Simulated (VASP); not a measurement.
# Ir(110) in VASP, part 2 of 2

Aim: model Ir(110) by a slab and find how far its highest filled level lies below the vacuum.

VASP 6.6.1; PBE; plane waves and PAW (Ir).

So far. Step 2 (Potential and states of the slab): The vacuum level lies 5.03 eV above the Fermi level at the upper face; both faces agree, as the slab has next to no dipole.

## Step 4: Slab, other settings: ISMEAR = 0

This step: PBE; plane waves and PAW (Ir) (VASP 6.6.1).

The run is repeated with some settings moved, to see what they change.

Contents of INCAR:

```
SYSTEM = Ir
PREC = Normal
ENCUT = 300
EDIFF = 1E-06
NELM = 120
ISMEAR = 0
SIGMA = 0.1
LREAL = .FALSE.
ALGO = Fast
GGA = PE
NBANDS = 39
LASPH = .TRUE.
LORBIT = 11
LWAVE = .FALSE.
LCHARG = .FALSE.
KPAR = 2
IDIPOL = 3
LDIPOL = .TRUE.
DIPOL = 0.5 0.5 0.5
LVHAR = .TRUE.
LVACPOTAV = .TRUE.
KSPACING = 0.3
```

Contents of POSCAR:

```
Ir
1.0
    3.8400000000      0.0000000000      0.0000000000
    0.0000000000      2.7152900398      0.0000000000
    0.0000000000      0.0000000000     26.1458701193
Ir
7
Direct
    0.0000000000      0.0000000000      0.3442226233
    0.5000000000      0.5000000000      0.3961484155
    0.0000000000      0.0000000000      0.4480742078
    0.5000000000      0.5000000000      0.5000000000
    0.0000000000      0.0000000000      0.5519257922
    0.5000000000      0.5000000000      0.6038515845
    0.0000000000      0.0000000000      0.6557773767
```

Contents of KPOINTS:

```
Automatic mesh
0
Gamma
11 15 1
0 0 0
```

The projector-augmented-wave data sets are Ir (PBE family, release 64).

The run is started by

```sh
mpirun -np 2 vasp_std
```

Output:

```text
[banner, memory and clock lines left out]
running    2 mpi-ranks, on    1 nodes
 distrk:  each k-point on    1 cores,    2 groups
 distr:  one band on    1 cores,    1 groups

 POSCAR found type information on POSCAR Ir
 POSCAR found :  1 types and       7 ions
 LDA part: xc-table for (Slater+PW92), standard interpolation
 POSCAR, INCAR and KPOINTS ok, starting setup
 FFT: planning ... GRIDC
 FFT: planning ... GRID_SOFT
 FFT: planning ... GRID
 WAVECAR not read
 entering main loop
       N       E                     dE             d eps       ncg     rms          rms(c)
DAV:   1     0.445539507239E+03    0.44554E+03   -0.19472E+04  3760   0.897E+02
DAV:   2    -0.193047668028E+02   -0.46484E+03   -0.43033E+03  4127   0.365E+02
DAV:   3    -0.595337605741E+02   -0.40229E+02   -0.36720E+02  5107   0.942E+01
DAV:   4    -0.617712993332E+02   -0.22375E+01   -0.21114E+01  4923   0.229E+01
DAV:   5    -0.618574446211E+02   -0.86145E-01   -0.83731E-01  5350   0.358E+00    0.346E+01
RMM:   6    -0.596444283944E+02    0.22130E+01   -0.70965E+00  3953   0.199E+01    0.196E+01
RMM:   7    -0.864822432445E+02   -0.26838E+02   -0.69575E+01  6398   0.352E+01    0.435E+01
RMM:   8    -0.660906535784E+02    0.20392E+02   -0.75419E+00  4226   0.148E+01    0.213E+01
RMM:   9    -0.590416885648E+02    0.70490E+01   -0.16580E+01  5074   0.178E+01    0.946E+00
RMM:  10    -0.580088951929E+02    0.10328E+01   -0.34081E+00  4617   0.791E+00    0.268E+00
RMM:  11    -0.580463381389E+02   -0.37443E-01   -0.73366E-01  4698   0.330E+00    0.153E+00
RMM:  12    -0.580406221471E+02    0.57160E-02   -0.20509E-01  4589   0.209E+00    0.117E+00
RMM:  13    -0.580398706602E+02    0.75149E-03   -0.54293E-02  5030   0.884E-01    0.810E-01
RMM:  14    -0.580448430805E+02   -0.49724E-02   -0.78661E-03  4564   0.408E-01    0.847E-01
RMM:  15    -0.580421232017E+02    0.27199E-02   -0.32829E-03  5160   0.209E-01    0.587E-01
RMM:  16    -0.580392912614E+02    0.28319E-02   -0.40216E-03  5046   0.197E-01    0.855E-02
RMM:  17    -0.580393256487E+02   -0.34387E-04   -0.58994E-04  5309   0.784E-02    0.628E-02
RMM:  18    -0.580393386181E+02   -0.12969E-04   -0.10240E-04  5157   0.305E-02    0.385E-02
RMM:  19    -0.580393570902E+02   -0.18472E-04   -0.54997E-05  4563   0.265E-02    0.144E-02
RMM:  20    -0.580393818149E+02   -0.24725E-04   -0.22631E-05  4591   0.154E-02    0.870E-03
RMM:  21    -0.580394247557E+02   -0.42941E-04   -0.62968E-06  3176   0.991E-03    0.652E-03
RMM:  22    -0.580394454215E+02   -0.20666E-04   -0.42809E-06  2842   0.779E-03    0.823E-03
RMM:  23    -0.580394648782E+02   -0.19457E-04   -0.26344E-06  2558   0.784E-03    0.415E-03
RMM:  24    -0.580394787736E+02   -0.13895E-04   -0.24470E-06  2528   0.602E-03    0.262E-03
RMM:  25    -0.580394808274E+02   -0.20538E-05   -0.36331E-07  2065   0.328E-03    0.935E-04
RMM:  26    -0.580394827194E+02   -0.18921E-05   -0.23096E-07  1936   0.251E-03    0.112E-03
RMM:  27    -0.580394837666E+02   -0.10472E-05   -0.10591E-07  1243   0.164E-03    0.579E-04
RMM:  28    -0.580394846886E+02   -0.92195E-06   -0.68867E-08  1073   0.141E-03
 [... a notice as in an earlier step ...]

   1 F= -.58039485E+02 E0= -.58018139E+02  d E =-.426922E-01
```

Run time: 46 s. Hardware: 2 MPI ranks of Intel Xeon 6975P-C (Granite Rapids), shared host; peak memory 0.5 GiB; 90 s of CPU time.

Parts of OUTCAR (step 4):

```text
The static configuration has the point symmetry D_2h.

 Found     48 irreducible k-points:

   k-points           NKPTS =     48   k-points in BZ     NKDIM =     48   number of bands    NBANDS=     39

   NELECT =      63.0000    total number of electrons

 E-fermi :   0.5124

 k-point     1 :       0.0000    0.0000    0.0000
  band No.  band energies     occupation
    ...
     28      -0.6025      2.00000
     29      -0.4553      2.00000
     30      -0.3081      2.00000
     31      -0.1737      2.00000
     32      -0.0307      2.00000
     33       0.6081      0.17582
     34       0.7701      0.00027
     35       1.0312      0.00000
     36       1.0516      0.00000
     37       1.2446      0.00000
    ...

 k-point     2 :       0.0909    0.0000    0.0000
  band No.  band energies     occupation
    ...
     29      -0.4453      2.00000
     30      -0.2787      2.00000
     31      -0.0073      2.00000
     32       0.0042      2.00000
     33       0.4573      1.56403
     34       0.8804      0.00000
     35       0.9887      0.00000
     36       1.0184      0.00000
     37       1.1668      0.00000
     38       1.6189      0.00000
    ...

  Total       -2.0370939     -3.2417558     -3.4118734      0.0000000      0.0000000      0.0000000
  in kB      -11.9721208    -19.0519896    -20.0517804      0.0000000      0.0000000      0.0000000
  external PRESSURE =     -17.0252969 kB  Pullay stress =       0.0000000 kB

 POSITION                                       TOTAL-FORCE (eV/Angst)
 -----------------------------------------------------------------------------------
      0.00000      0.00000      9.00000         0.000000      0.000000      1.086508
      1.92000      1.35765     10.35765         0.000000      0.000000     -1.032890
      0.00000      0.00000     11.71529        -0.000000      0.000000     -0.135444
      1.92000      1.35765     13.07294         0.000000      0.000000      0.000000
      0.00000      0.00000     14.43058         0.000000      0.000000      0.135444
      1.92000      1.35765     15.78823         0.000000      0.000000      1.032890
      0.00000      0.00000     17.14587        -0.000000      0.000000     -1.086508
 -----------------------------------------------------------------------------------
    total drift:                                0.000000      0.000000     -0.000000

  FREE ENERGIE OF THE ION-ELECTRON SYSTEM (eV)
  ---------------------------------------------------
  free  energy   TOTEN  =       -58.0394846886 eV

  energy  without entropy=      -57.9967924932  energy(sigma->0) =      -58.01813859

 vacuum level on the upper side and lower side of the slab         5.558         5.558

 total charge
# of ion       s       p       d       tot
------------------------------------------
    1        0.632   0.435   6.935   8.002
    2        0.667   0.697   6.898   8.262
    3        0.674   0.735   6.957   8.366
    4        0.674   0.729   6.985   8.388
    5        0.674   0.735   6.957   8.366
    6        0.667   0.697   6.898   8.262
    7        0.632   0.435   6.935   8.002
--------------------------------------------------
tot          4.620   4.463  48.565  57.648

[... 8 parts as in an earlier step ...]

[... 5 further parts left out ...]
```

This step gave:

```
electronic steps                           : 28
free energy (TOTEN)                        : -58.0395 eV
energy at zero smearing                    : -58.0181 eV
Fermi energy                               : 0.5124 eV
vacuum levels                              : 5.558, 5.558 eV
work functions of the upper and lower face : 5.046, 5.046 eV
```

Force by atom:

| atom | x (eV/Å) | y (eV/Å) | z (eV/Å) | size |
| --- | --- | --- | --- | --- |
| Ir1 | 0.00 | 0.00 | 1.09 | 1.09 |
| Ir2 | 0.00 | 0.00 | -1.03 | 1.03 |
| Ir3 | 0.00 | 0.00 | -0.14 | 0.14 |
| Ir4 | 0.00 | 0.00 | 0.00 | 0.00 |
| Ir5 | 0.00 | 0.00 | 0.14 | 0.14 |
| Ir6 | 0.00 | 0.00 | 1.03 | 1.03 |
| Ir7 | 0.00 | 0.00 | -1.09 | 1.09 |

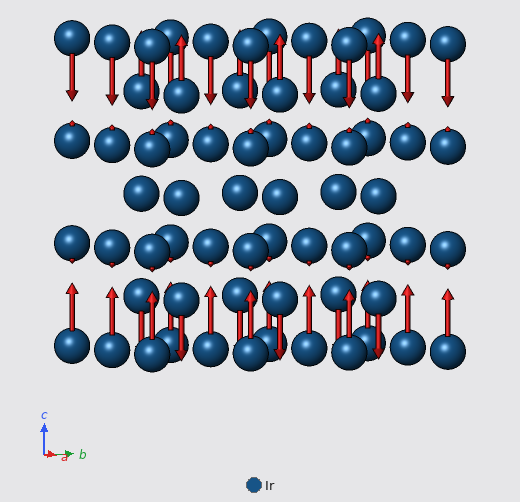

Force as arrows, the longest 1.09 eV/Å. 2×3×1 cells are drawn. Some periodic images of atoms are drawn too.

Settings moved on purpose: ISMEAR = 0.

Against the run that it repeats, NBANDS also differs.

Side by side:

| quantity | this run | the run it repeats | difference |
| --- | --- | --- | --- |
| energy at zero smearing (eV) | -58.018 | -58.017 | -0.00138 |
| free energy (TOTEN) (eV) | -58.039 | -58.162 | 0.123 |
| Fermi energy (eV) | 0.5124 | 0.5262 | -0.0138 |
| electronic steps | 28 | 29 | -1 |

The total energy moves by -0.2 meV an atom.

## Step 5: Summary of results

```
work function of the clean slab : 5.03 eV
```

**Reading.** The work function is 5.03 eV at both faces. Spin-orbit coupling is left out, which matters for the heavy elements here. No atom was relaxed. The cell in the plane was kept as given and was not relaxed here.

[Lines on the potential files, build, host, timing and source positions are cut from VASP's logs without a mark.]

[Logs are printed without paths, hosts, clocks, repeated set-up lines and the standing remarks that a program may print on its own settings, such as how far it seeks lower states.]

[Hosts, paths, dates, database ids (printed as entryN), source tags and the programs' standing remarks are cut or masked in the printed files.]

[Runs that stopped without an error message from VASP are left out.]

[In band tables of VASP the shares of atoms and orbitals are scaled to a sum of 1 inside the atoms' spheres.]
